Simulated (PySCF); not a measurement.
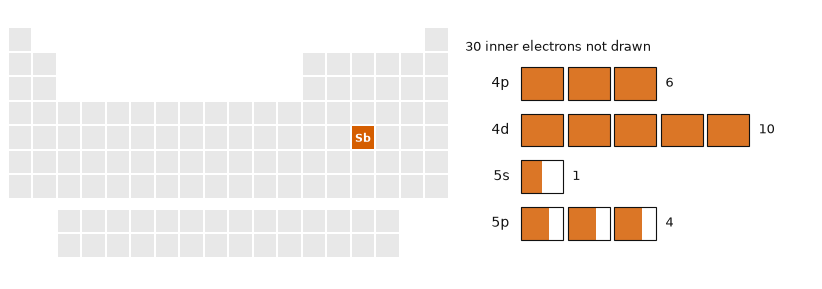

Fig. 1: Left, the place of antimony in the periodic table; right, the outer shells of the nominal configuration: a box for each of the 2l + 1 orbitals, shaded by the share of the shell that is filled, with the electron count at the right.

## Run report: Sb, atomic calculation

System: Sb, configuration 1s2 2s2 2p6 3s2 3p6 3d10 4s2 4p6 4d10 5s1 5p4, multiplicity 2.
Method: unrestricted HF, x2c-TZVPPall plus 1 even-tempered diffuse shell per l, spin-free X2C-1e, Gaussian nucleus (PySCF).

The program's output (extracts):
```
damping factor = 0
level_shift factor = 0
DIIS = <class 'pyscf.scf.diis.CDIIS'>
diis_start_cycle = 1
diis_space = 10
diis_damp = 0
SCF conv_tol = 1e-09
SCF conv_tol_grad = None
number electrons alpha = 26  beta = 25
cycle= 1 E= -6477.52717524651  delta_E= -0.00412  |g|= 0.0213  |ddm|= 0.0797
cycle= 2 E= -6477.52774796967  delta_E= -0.000573  |g|= 0.00876  |ddm|= 0.0303
cycle= 3 E= -6477.52787048128  delta_E= -0.000123  |g|= 0.000999  |ddm|= 0.0214
cycle= 4 E= -6477.52787253333  delta_E= -2.05e-06  |g|= 0.000347  |ddm|= 0.00335
cycle= 5 E= -6477.5278727056  delta_E= -1.72e-07  |g|= 0.00013  |ddm|= 0.000909
cycle= 6 E= -6477.52787275405  delta_E= -4.85e-08  |g|= 3.45e-05  |ddm|= 0.000666
cycle= 7 E= -6477.52787275747  delta_E= -3.42e-09  |g|= 5.48e-06  |ddm|= 0.000211
cycle= 8 E= -6477.52787275752  delta_E= -4.91e-11  |g|= 1.07e-06  |ddm|= 2.49e-05
converged SCF energy = -6477.52787275752  <S^2> = 1.7656494  2S+1 = 2.8394714
```

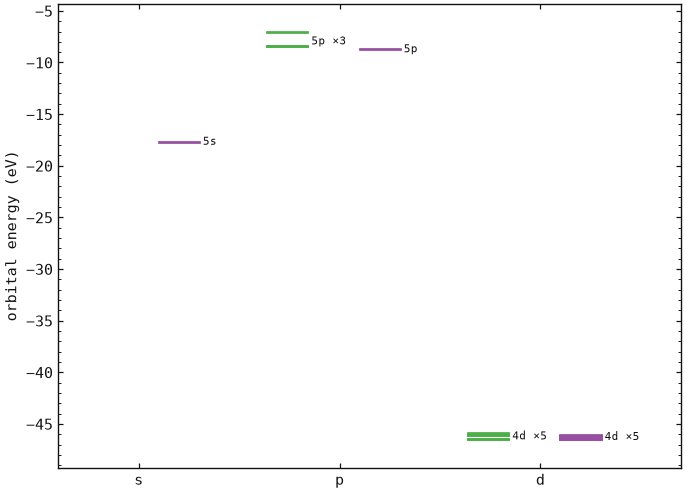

Fig. 2: Orbital energies of the mean field, from the top down to −46.5 eV, by angular momentum, α spin at the left of each column and β at the right; ×n counts the orbitals under one label. Empty levels that the record names by l alone aren't drawn. The highest filled orbital is 5p α at −7.08 eV, the lowest empty one s α at −10.6 eV.

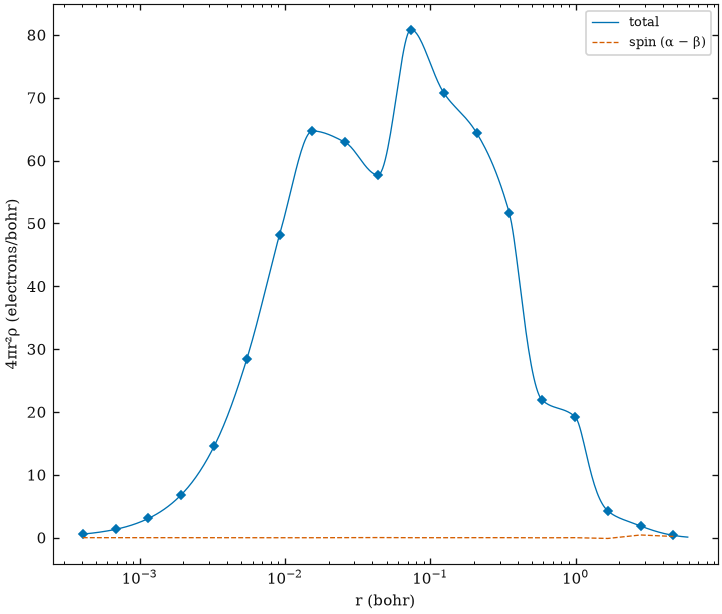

Fig. 3: Spherically averaged radial density 4πr²ρ of the mean field and its spin part; markers are the stored points, which are sparse, and the line is a monotone interpolation between them. The largest stored value is 80.9 electrons/bohr at r = 0.074 bohr. Root-mean-square radii of the shells: 3p 0.352, 4s 0.844, 4p 0.911, 4d 1.11, 5s 2.38, 5p 3.17 bohr.

Input:
```python
from pyscf import gto, scf, dft, mp, cc
import basis_set_exchange as bse
mol = gto.M(atom="Sb 0 0 0", charge=0, spin=1, symmetry="D2h",
            basis=gto.basis.parse(bse.get_basis("x2c-TZVPPall", elements=["Sb"], fmt="nwchem", augment_diffuse=1)),
            nucmod="G")
mf = scf.UHF(mol).sfx2c1e()
mf.irrep_nelec = {'Ag': (8, 9), 'B1g': (2, 2), 'B2g': (2, 2), 'B3g': (2, 2), 'B1u': (4, 3), 'B2u': (4, 4), 'B3u': (4, 3)}
mf.kernel()
```

The script is an equivalent of what the driver set up; the driver started from orbitals of its own, so the log can be shorter than this script's would be, and it computed the properties (radii, ⟨L²⟩, response) afterwards. It held the occupations shell by shell, which the script's counts by irreducible representation don't always enforce.

Key numbers:

- outcome: converged
- total energy: −6477.5279 hartree
- ⟨S²⟩: 1.766
- ⟨L²⟩: 2.06
- SCF iterations: 8
- hardware: 1 CPU thread, shared host
- CPU time: 26 s (integrals apart)

Notes:

The driver held the occupations shell by shell, and empty s levels lie below the filled 5p. Radii and densities are those of the two-component orbitals, without the picture-change correction, so the innermost s shells come out slightly too small (about 1 % for 1s near Z = 40, more for heavier atoms). This is not the ground configuration of the species. ⟨S²⟩ is 1.77 where a pure state of this multiplicity has 0.75, so the determinant is spin-contaminated.
